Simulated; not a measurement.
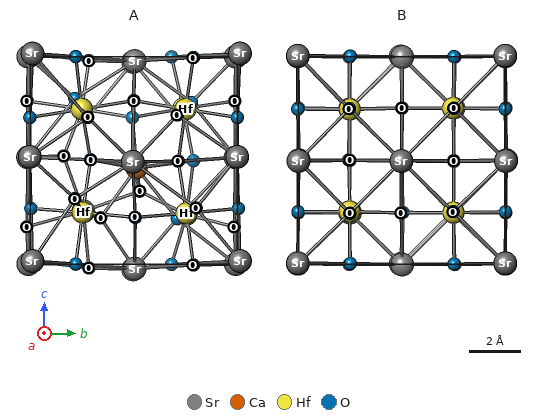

Two geometries of a defect cell of composition Sr₈CaHf₇O₂₄, drawn at one scale. One is the start of a relaxation, the other its converged end. A ball-and-stick model of the cell of the calculation, seen along the a axis.

Theory: DFT, PBEsol, PAW, plane waves. Settings: plane-wave cutoff 420 eV; k-point mesh 1 × 1 × 1; mesh shifted by (0.25, 0.25, 0.25); collinear spin; atoms relaxed in a fixed cell; force threshold 0.03 eV/Å; at most 80 steps.

### Which geometry has the lower energy?

Structure A is the relaxed one. An O atom moves most: 0.87 Å roughly along [−1 1 3]. Largest moves by element: O 0.87 Å, Ca 0.32 Å, Sr 0.31 Å, Hf 0.12 Å. The lattice vectors keep their values. Among the contacts that change: O–Sr 2.873 → 3.747 Å, O–Sr 2.904 → 3.733 Å, O–Sr 2.918 → 3.741 Å, O–Sr 2.841 → 3.630 Å. Bonds break, among them: O–Sr (2.87 → 3.75 Å). Among the angles between lasting bonds that change: Sr–O–Hf 178.4° → 133.2°, Sr–O–Hf 177.5° → 138.1°, Sr–O–Ca 90.5° → 128.1°. After 14 geometry steps the energy has fallen by 5.472 eV per cell of the calculation. The largest force component goes from 4.2 to 0.018 eV/Å.

Limits of the set-up: the periodic images lie only 8.2 Å apart, so the values are limited by the cell's size.

Run time: the PBEsol relaxation behind this (40 atoms in its input) needed 19 s of wall time on one NVIDIA GB200 GPU, with 8 threads of Arm Neoverse V2. Command: `dft run in.yaml --threads 8 --pin off --max-ram 118750MiB --runs-dir r --events-out ev --progress --plain --backend cuda --devices 0, --max-vram 170GiB`. The host was shared, so the time is rough. The program was a development build.
